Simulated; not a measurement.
# AlP(110) slabs: ionisation potential against thickness (PBEsol, PAW set soft_1)

How thick must AlP(110) slabs be for steady band edges?

All values are computed: unnamed code, PBEsol, plane waves, PAW set soft_1, scalar-relativistic unless marked; slabs or sheets with vacuum, the vacuum level from the planar mean of the electrostatic potential. 1×1 cells on a fixed bulk lattice, relaxed; L is the slab's thickness including one mean plane spacing.

| L (Å) | planes | ionisation potential (eV) | affinity (eV) | gap (eV) |
| --- | --- | --- | --- | --- |
| 10.1 | 5 | 5.75 | 4.82 | 0.93 |
| 14 | 7 | 5.72 | 4.77 | 0.95 |
| 17.9 | 9 | 5.72 | 4.68 | 1.04 |
| 21.7 | ? | ? | ? | ? |
| 29.5 | 15 | 5.71 | 4.63 | 1.08 |

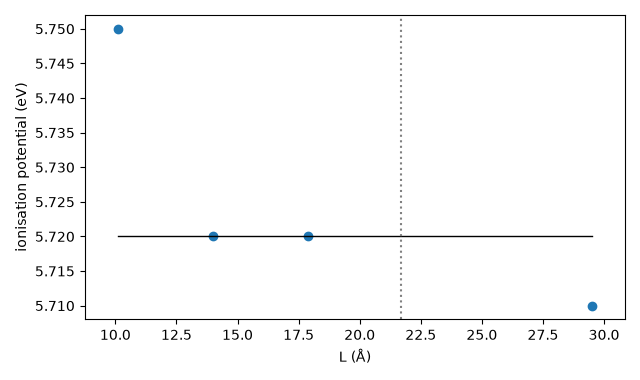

The shown rows (points), the fit (line) and the place of the withheld row (dotted).

**Fit.** The shown values lie within 0.03 eV of their mean, 5.72 eV, drifting one way as the slab thickens. The mean serves as the estimate. The gap goes from 0.93 to 1.08 eV, so it doesn't close as confined bulk bands would. In the thickest slab the lowest empty level (33 % in the top region, 3 % in the middle) keeps to the faces, so a surface state forms that edge.

**The withheld row.** The prediction is the mean = 5.72 eV. The run gave planes 11, ionisation potential 5.72 eV, affinity 4.66 eV, gap 1.06 eV. The miss in ionisation potential is +0.00 eV, within the scatter of the fitted rows.

Kohn–Sham gaps are too small, so the affinities are too large and the ionisation potentials usually too small; differences between like compounds are more trustworthy than the values.

Measured cost of this study's runs, whether or not they are used above (PBEsol, AlP, cutoff 420 eV), on shared hosts:

| run | atoms | k-mesh | hardware | wall time |
| --- | --- | --- | --- | --- |
| relaxation of atoms | 10 | 6×4×1 | 4 threads of Intel Xeon Platinum 8488C (Sapphire Rapids) | 13 s |
| SCF, states at listed k-points and DOS | 10 | 8×6×1 | 4 threads of Intel Xeon Platinum 8488C (Sapphire Rapids) | 22 s |
| relaxation of atoms | 14 | 6×4×1 | 4 threads of Intel Xeon Platinum 8488C (Sapphire Rapids) | 21 s |
| SCF, states at listed k-points and DOS | 14 | 8×6×1 | 4 threads of Intel Xeon Platinum 8488C (Sapphire Rapids) | 32 s |
| relaxation of atoms | 18 | 6×4×1 | 4 threads of Intel Xeon at 2.50GHz (Skylake/Cascade Lake) | 79 s |
| SCF, states at listed k-points and DOS | 18 | 8×6×1 | 4 threads of Intel Xeon at 2.50GHz (Skylake/Cascade Lake) | 1.9 min |
| relaxation of atoms | 22 | 6×4×1 | 4 threads of Intel Xeon at 2.50GHz (Skylake/Cascade Lake) | 2 min |
| SCF, states at listed k-points and DOS | 22 | 8×6×1 | 4 threads of Intel Xeon at 2.50GHz (Skylake/Cascade Lake) | 2.6 min |
| relaxation of atoms | 30 | 6×4×1 | 4 threads of Intel Xeon at 2.50GHz (Skylake/Cascade Lake) | 3 min |
| SCF, states at listed k-points and DOS | 30 | 8×6×1 | 4 threads of Intel Xeon at 2.50GHz (Skylake/Cascade Lake) | 5.1 min |
